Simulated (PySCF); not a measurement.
# Two runs on GeSiNH$_{7}$

System: GeSiNH$_{7}$, SMILES N[SiH2][GeH3].
Method of run A: TDDFT B3LYP/def2-SVPD, vertical, gas phase, core orbitals frozen in the response (PySCF 2.14.0).

The geometry comes from this level: PBE0-D3(BJ)/def2-SVP. Text and figures count atoms from 1; the logs count them from 0 in places.

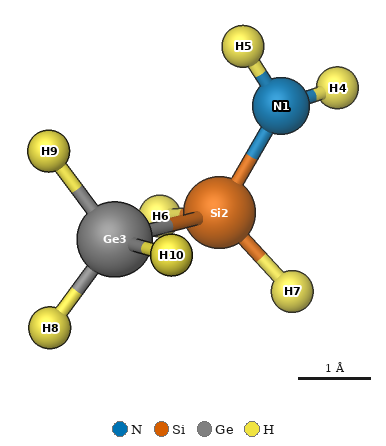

**Figure 1.** The structure as given in the input (ball-and-stick view, seen at a tilt; atoms are numbered from 1 in the order of the input). Sticks mark near contacts. Bond lengths as drawn: Ge–H 1.54 Å, Ge–Si 2.38 Å, H–N 1.01 Å, H–Si 1.50 to 1.51 Å and N–Si 1.74 Å.

The input, run A:
```
{"job": {"kind": "uv", "xc": "B3LYP", "basis": "def2-SVPD", "ip": true}, "charge": 0, "multiplicity": 1}
N      1.642993     0.713003     0.485993
Si     0.630449    -0.662977     0.175658
Ge    -1.630297     0.070578     0.305942
H      2.637633     0.574399     0.630687
H      1.479114     1.568396    -0.033602
H      0.817221    -1.342917    -1.154016
H      0.918865    -1.689079     1.224094
H     -2.607268    -1.055434    -0.086680
H     -1.855815     1.250491    -0.664069
H     -1.984338     0.552862     1.725442
```

The first line tells a small driver script what to run in PySCF; the rest is the geometry in Å.

Launched with:
```bash
OMP_NUM_THREADS=1 python <driver script> task.json out
```

Hardware: 1 CPU thread, shared host.

Output (run A):
```
coarse grid: 36256 points
cycle   1  E = -2425.1077773656  dE = -6.728e-01  |g| = 5.533e-01  |ddm| = 3.337e+00
cycle   2  E = -2425.0454390737  dE =  6.234e-02  |g| = 7.661e-01  |ddm| = 1.357e+00
cycle   3  E = -2425.1551117192  dE = -1.097e-01  |g| = 9.576e-02  |ddm| = 8.364e-01
cycle   4  E = -2425.1570602742  dE = -1.949e-03  |g| = 2.043e-02  |ddm| = 1.189e-01
cycle   5  E = -2425.1571119448  dE = -5.167e-05  |g| = 3.632e-03  |ddm| = 2.257e-02
cycle   6  E = -2425.1571156639  dE = -3.719e-06  |g| = 5.822e-04  |ddm| = 8.176e-03
final grid: 73560 points
cycle   7  E = -2425.1570957190  dE = -6.569e-08  |g| = 6.511e-04  |ddm| = 4.007e-03
cycle   8  E = -2425.1570956990  dE =  1.999e-08  |g| = 8.284e-04  |ddm| = 1.954e-03
cycle   9  E = -2425.1570958181  dE = -1.191e-07  |g| = 8.060e-05  |ddm| = 9.254e-04
cycle  10  E = -2425.1570958201  dE = -1.985e-09  |g| = 2.636e-05  |ddm| = 1.263e-04
cycle  11  E = -2425.1570958203  dE = -1.428e-10  |g| = 1.803e-06  |ddm| = 3.042e-05
converged SCF energy = -2425.1570958203

Static polarisability (au): isotropic 73.091, principal 64.565 68.984 85.722

Singlet excitations
state   eV       nm        f      main configurations
  1   5.7696    214.9   0.00650   H->L 0.98
  2   6.4297    192.8   0.05554   H->L+1 0.97
  3   6.7708    183.1   0.00527   H->L+2 0.72, H-1->L 0.22
  4   6.8681    180.5   0.02833   H-1->L 0.68, H->L+2 0.16, H->L+3 0.11
  5   6.9071    179.5   0.05130   H->L+3 0.84
  6   7.3354    169.0   0.13077   H-1->L+1 0.90
  7   7.4581    166.2   0.00046   H->L+4 0.92
  8   7.6510    162.0   0.05265   H->L+5 0.86
  9   7.7095    160.8   0.02106   H-1->L+2 0.71, H->L+6 0.10
 10   7.8014    158.9   0.01595   H->L+6 0.66, H-1->L+3 0.15

Triplet excitations (Tamm-Dancoff, eV): 5.4341 6.1505 6.2383 6.4329
Vertical ionisation energy (delta-SCF) = 9.3911 eV
```

For run B the input was changed thus:
```diff
-"xc": "B3LYP"
+"xc": "HF"
```

Predict how the results change.

The total energies belong to different methods, so their difference says nothing on which is more stable or more accurate. The HOMO goes from −7.17 to −10.36 eV. The LUMO goes from −0.32 to 2.29 eV. The dipole moment goes from 1.47 to 1.51 D. The lowest excitation goes from 5.77 to 7.14 eV. The strongest computed line goes from 7.34 to 8.60 eV (the strongest in each run, whichever transition that is). The method changes from B3LYP to HF. The SCF takes 10 iterations against 11.

Output (run B):
```
final grid: 73560 points
cycle   1  E = -2422.4104547368  dE = -8.069e-01  |g| = 3.293e-01  |ddm| = 3.159e+00
cycle   2  E = -2422.4474082614  dE = -3.695e-02  |g| = 1.307e-01  |ddm| = 7.390e-01
cycle   3  E = -2422.4514076526  dE = -3.999e-03  |g| = 5.015e-02  |ddm| = 2.363e-01
cycle   4  E = -2422.4521459410  dE = -7.383e-04  |g| = 6.169e-03  |ddm| = 1.289e-01
cycle   5  E = -2422.4521719243  dE = -2.598e-05  |g| = 1.562e-03  |ddm| = 2.929e-02
cycle   6  E = -2422.4521738179  dE = -1.894e-06  |g| = 4.668e-04  |ddm| = 7.054e-03
cycle   7  E = -2422.4521739760  dE = -1.581e-07  |g| = 1.646e-04  |ddm| = 1.951e-03
cycle   8  E = -2422.4521739913  dE = -1.537e-08  |g| = 5.421e-05  |ddm| = 6.933e-04
cycle   9  E = -2422.4521739931  dE = -1.721e-09  |g| = 1.342e-05  |ddm| = 2.003e-04
cycle  10  E = -2422.4521739932  dE = -1.810e-10  |g| = 3.339e-06  |ddm| = 6.448e-05
converged SCF energy = -2422.4521739932

Static polarisability (au): isotropic 66.832, principal 60.295 63.646 76.556

Singlet excitations
state   eV       nm        f      main configurations
  1   7.1418    173.6   0.01234   H->L+1 0.43, H->L+2 0.17, H->L 0.13
  2   7.8598    157.7   0.02578   H->L+3 0.26, H-1->L+1 0.24, H->L+2 0.12
  3   8.0638    153.8   0.14250   H->L 0.33, H->L+3 0.27, H->L+1 0.09
  4   8.3222    149.0   0.04755   H->L 0.36, H-1->L 0.12, H->L+3 0.12
  5   8.5987    144.2   0.52220   H->L+2 0.47, H->L+1 0.28
  6   8.9498    138.5   0.02936   H->L+4 0.56
  7   9.1302    135.8   0.08766   H-1->L 0.15, H-1->L+1 0.13, H-1->L+5 0.11
  8   9.2486    134.1   0.04934   H-1->L+2 0.18, H->L+5 0.15
  9   9.3452    132.7   0.02034   H-1->L+3 0.24, H-1->L 0.13, H->L+7 0.11
 10   9.4570    131.1   0.05086   H->L+6 0.40

Triplet excitations (Tamm-Dancoff, eV): 6.3620 6.8058 7.0232 7.4123
Vertical ionisation energy (delta-SCF) = 8.6689 eV
```

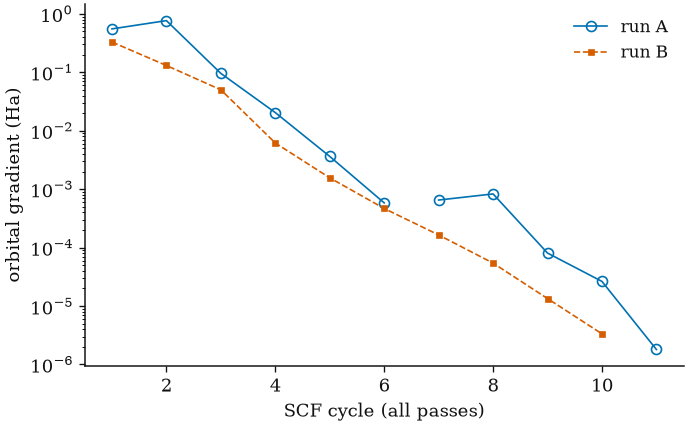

**Figure 2.** Convergence of the two runs: orbital gradient against the SCF cycle. A break in a curve parts two SCF passes (coarse and final grid). Run A takes 11 cycles in all, and run B takes 10.

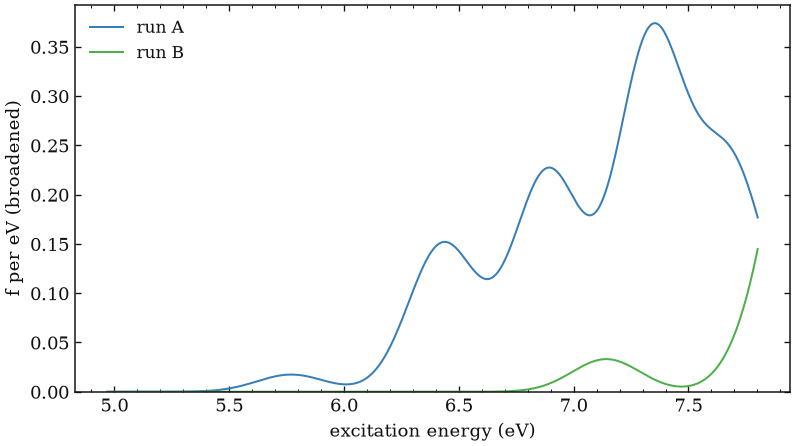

**Figure 3.** Absorption of the two runs from their computed states, each broadened by a Gaussian of 0.35 eV full width; the range ends where the shorter list of states ends.

The two runs side by side:

```tsv
quantity	run A	run B
outcome	converged	converged
total energy (hartree)	−2425.157096	−2422.452174
HOMO (eV)	−7.17	−10.36
LUMO (eV)	−0.32	2.29
dipole moment (D)	1.47	1.51
lowest excitation (eV)	5.77	7.14
SCF iterations	11	10
strongest computed line (eV)	7.34	8.60
basis functions	138	138
wall time (shared host)	39 s	16 s
```

For both runs: Spin–orbit coupling is left out, which matters for the heavy atoms.

Hardware used for the timed runs behind this: one thread of Arm Neoverse V1. The machines were shared with other jobs.
